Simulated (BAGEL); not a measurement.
**C2H2ClN (SMILES ClC1=CN1): HF/3-21G (density fitting with qzvpp-jkfit)**

What is the vertical electron affinity of C2H2ClN at HF/3-21G (density fitting with qzvpp-jkfit)? 

Program for the calculation: BAGEL 1.2.2.

1 further run of the same task is left out (set aside as unsound or not needed).

## (1) The molecule

C2H2ClN: 6 atoms, total charge 0, spin state singlet. SMILES: `ClC1=CN1`. Geometry: relaxed at PBE0-D4/def2-TZVP.

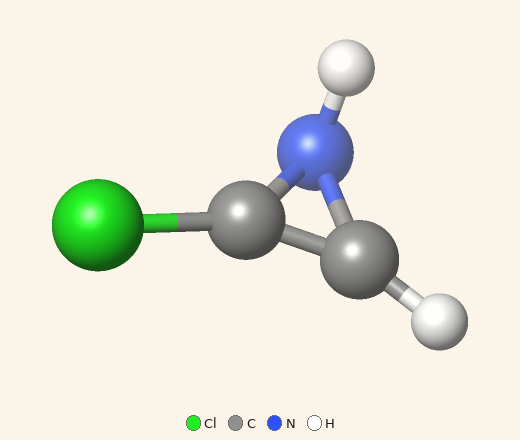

Viewed from a chosen angle; chlorine green, carbon grey, nitrogen blue, hydrogen white.

## (2) The energy at HF/3-21G (density fitting with qzvpp-jkfit)

Input file input.json:

```json
{ "bagel" : [

{
  "title" : "molecule",
  "basis" : "3-21g",
  "df_basis" : "qzvpp-jkfit",
  "angstrom" : "true",
  "geometry" : [
    { "atom" : "Cl", "xyz" : [    0.076100,    2.193100,    0.577300 ] },
    { "atom" : "C", "xyz" : [    0.049200,    0.568500,    0.225000 ] },
    { "atom" : "C", "xyz" : [    0.497800,   -0.618700,    0.274500 ] },
    { "atom" : "N", "xyz" : [   -0.896100,   -0.388000,   -0.347100 ] },
    { "atom" : "H", "xyz" : [    1.098300,   -1.449000,    0.589600 ] },
    { "atom" : "H", "xyz" : [   -0.783100,   -0.370000,   -1.365500 ] }
  ]
},
{
  "title" : "hf"
},
{
  "title" : "print",
  "file" : "orbitals.molden",
  "orbitals" : "true"
}

]}
```

Command:

```bash
$ BAGEL_NUM_THREADS=1 BAGEL input.json > input.out
```

What it wrote:

```text
* using 1 threads per process

  ===============================================================
  ===============================================================

  *** Geometry ***

  { "atom" : "Cl", "xyz" : [      0.143808,      4.144358,      1.090939 ] },
  { "atom" : "C", "xyz" : [      0.092975,      1.074309,      0.425188 ] },
  { "atom" : "C", "xyz" : [      0.940706,     -1.169174,      0.518730 ] },
  { "atom" : "N", "xyz" : [     -1.693384,     -0.733214,     -0.655924 ] },
  { "atom" : "H", "xyz" : [      2.075486,     -2.738213,      1.114183 ] },
  { "atom" : "H", "xyz" : [     -1.479845,     -0.699199,     -2.580421 ] },

  Number of auxiliary basis functions:      391

  Since a DF basis is specified, we compute 2- and 3-index integrals:
    o Being stored without compression. Storage requirement is 0.006 GB

  Number of basis functions:       44
  Number of electrons      :       38

    * METHOD: MOLECULE                             0.08

  *** RHF ***

  === Nuclear Repulsion ===
   135.4102383347

      * DIIS with orbital gradients will be used.

  === RHF iteration (3-21g) ===
      0       -587.63063152          0.02098916           0.01
      1       -587.69272697          0.01187497           0.01
      2       -587.71168484          0.00182886           0.01
      3       -587.71283277          0.00048251           0.01
      4       -587.71290905          0.00020716           0.01
      5       -587.71293414          0.00009206           0.01
      6       -587.71293994          0.00003415           0.01
      7       -587.71294088          0.00001365           0.01
      8       -587.71294103          0.00000487           0.01
      9       -587.71294104          0.00000181           0.02
     10       -587.71294104          0.00000085           0.01
     11       -587.71294104          0.00000026           0.02
     12       -587.71294104          0.00000013           0.01
     13       -587.71294104          0.00000006           0.01
     14       -587.71294104          0.00000003           0.01
     15       -587.71294104          0.00000001           0.02
     16       -587.71294104          0.00000001           0.01
    * SCF iteration converged.

    * Permanent dipole moment:
           (   -0.861173,     0.222838,     0.286561) a.u.

    * METHOD: HF                                   0.32

    * METHOD: PRINT                                0.00

  ===============================================================
```

Run time: 0.56 s. Hardware: 1 thread of Arm Neoverse V2, shared host; peak memory 0.082 GiB.

## (3) The doublet anion

Input file input.json:

```json
{ "bagel": [

{
  "title": "molecule",
  "basis": "3-21g",
  "df_basis": "qzvpp-jkfit",
  "angstrom": true,
  "geometry": [
    { "atom": "Cl", "xyz": [    0.076100,    2.193100,    0.577300 ] },
    { "atom": "C", "xyz": [    0.049200,    0.568500,    0.225000 ] },
    { "atom": "C", "xyz": [    0.497800,   -0.618700,    0.274500 ] },
    { "atom": "N", "xyz": [   -0.896100,   -0.388000,   -0.347100 ] },
    { "atom": "H", "xyz": [    1.098300,   -1.449000,    0.589600 ] },
    { "atom": "H", "xyz": [   -0.783100,   -0.370000,   -1.365500 ] }
  ]
},
{
  "title": "uhf",
  "charge": -1,
  "nopen": 1
},
{
  "title": "print",
  "file": "orbitals.molden",
  "orbitals": true
}

]}
```

Command:

```bash
$ BAGEL_NUM_THREADS=1 BAGEL input.json > input.out
```

What it wrote:

```text
* using 1 threads per process

  ===============================================================
  ===============================================================

  *** Geometry ***

  { "atom" : "Cl", "xyz" : [      0.143808,      4.144358,      1.090939 ] },
  { "atom" : "C", "xyz" : [      0.092975,      1.074309,      0.425188 ] },
  { "atom" : "C", "xyz" : [      0.940706,     -1.169174,      0.518730 ] },
  { "atom" : "N", "xyz" : [     -1.693384,     -0.733214,     -0.655924 ] },
  { "atom" : "H", "xyz" : [      2.075486,     -2.738213,      1.114183 ] },
  { "atom" : "H", "xyz" : [     -1.479845,     -0.699199,     -2.580421 ] },

  Number of auxiliary basis functions:      391

  Since a DF basis is specified, we compute 2- and 3-index integrals:
    o Being stored without compression. Storage requirement is 0.006 GB

  Number of basis functions:       44
  Number of electrons      :       38

    * METHOD: MOLECULE                             0.08

  *** Open-shell HF ***

  === Nuclear Repulsion ===
   135.4102383347

      * DIIS with orbital gradients will be used.

  === UHF iteration (3-21g) ===
      0       -587.50677740          0.04211402           0.03
      1       -587.58646847          0.01873891           0.03
      2       -587.59993007          0.01007922           0.03
      3       -587.60448667          0.00169553           0.03
      4       -587.60572110          0.00073864           0.03
      5       -587.60630963          0.00054026           0.03
      6       -587.60699338          0.00030420           0.03
      7       -587.60727567          0.00017329           0.03
      8       -587.60737417          0.00010006           0.03
      9       -587.60740768          0.00006143           0.03
     10       -587.60741645          0.00003795           0.03
     11       -587.60741895          0.00002577           0.03
     12       -587.60741996          0.00001377           0.03
     13       -587.60742018          0.00000669           0.03
     14       -587.60742024          0.00000439           0.03
     15       -587.60742027          0.00000269           0.03
     16       -587.60742029          0.00000188           0.03
     17       -587.60742030          0.00000147           0.03
     18       -587.60742030          0.00000104           0.03
     19       -587.60742031          0.00000054           0.03
     20       -587.60742031          0.00000025           0.03
     21       -587.60742031          0.00000015           0.03
     22       -587.60742031          0.00000008           0.03
     23       -587.60742031          0.00000004           0.03
     24       -587.60742031          0.00000003           0.03
     25       -587.60742031          0.00000002           0.03
     26       -587.60742031          0.00000002           0.03
     27       -587.60742031          0.00000001           0.03
    * SCF iteration converged.

    * S^2 (UHF) is 0.7685

    * Permanent dipole moment:
           (   -0.435948,    -0.953925,     0.062394) a.u.

    * METHOD: UHF                                  0.92

    * METHOD: PRINT                                0.00

  ===============================================================
```

Run time: 1.2 s. Hardware: 1 thread of Arm Neoverse V2, shared host; peak memory 0.082 GiB.

## (4) Summary of results

At HF/3-21G (density fitting with qzvpp-jkfit):

| quantity | value |
| --- | --- |
| singlet C2H2ClN: total energy | -587.71294 Eh |
| singlet C2H2ClN: dipole moment | 2.38 D |
| singlet C2H2ClN: HOMO energy | -9.23 eV |
| singlet C2H2ClN: LUMO energy | 4.02 eV |
| singlet C2H2ClN: HOMO–LUMO gap | 13.26 eV |
| doublet anion: total energy | -587.60742 Eh |
| doublet anion: ⟨S²⟩ | 0.768 |
| vertical electron affinity (to the doublet anion) | -2.871 eV |

**Reading.** The anion lies 2.87 eV (66 kcal/mol) above the neutral: the electron isn't bound at this level, and such a value depends on the basis. Without diffuse functions anions come out too high. Hartree–Fock misses the correlation that binds many anions.
